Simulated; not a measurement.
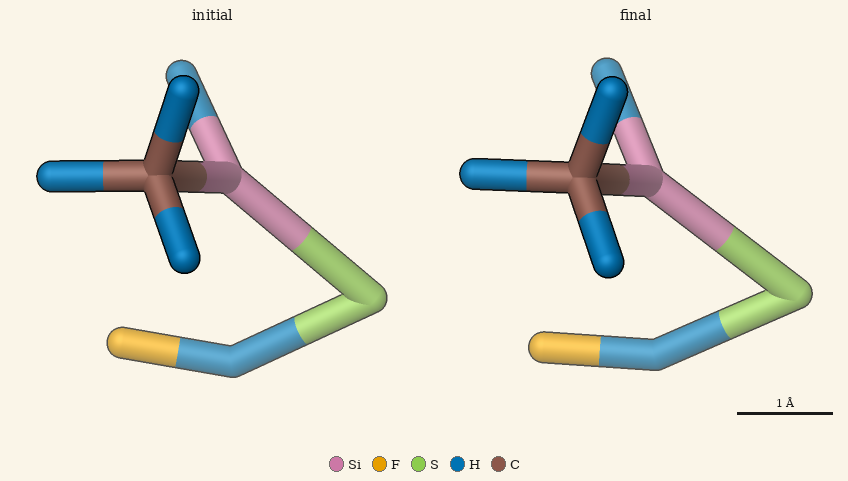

The structure of CH₅FSSi before (left) and after (right) a constrained relaxation, at one scale.

The picture is a stick view, seen from a free direction.

The reaction that was planned forms F2–H4 and breaks Si1–F2, S3–H4 (atoms numbered from 1 in input order).

Computed with an electronic-structure code, RKS PBE0-D4/def2-SVP. (held fixed: the distance between atoms 2 (F) and 4 (H), the distance between atoms 1 (Si) and 2 (F), the distance between atoms 3 (S) and 4 (H), counting from 1; force threshold 0.04 eV/Å; at most 150 steps)

Question: Summarise the run.

Answer: After 4 geometry steps the energy has fallen by 9.20 kJ/mol. Largest force component left free by the constraints: 1.4 eV/Å at the start, 0.021 eV/Å at the end. The largest move after the best rigid fit is that of an H atom, 0.097 Å. By element the largest moves are H 0.097 Å, F 0.060 Å, S 0.053 Å, Si 0.047 Å, C 0.034 Å. Near-neighbour distances that change, for instance: C–Si 1.888 → 1.847 Å, H–Si 1.452 → 1.488 Å, S–Si 2.041 → 2.019 Å, C–H 1.088 → 1.099 Å. Among the angles between lasting bonds that change: Si–S–H 71.8° → 67.7°, H–C–H 107.8° → 109.8°.

Run time: the PBE0-D4/def2-SVP run behind this (9 atoms in its input) took 12 s of wall time on 4 threads of Arm Neoverse N1. The command was `dft run in.yaml --threads 4 --pin off --events-out ev --progress --plain --max-ram 9574MiB`. The host was shared with other jobs. The program was a development build.
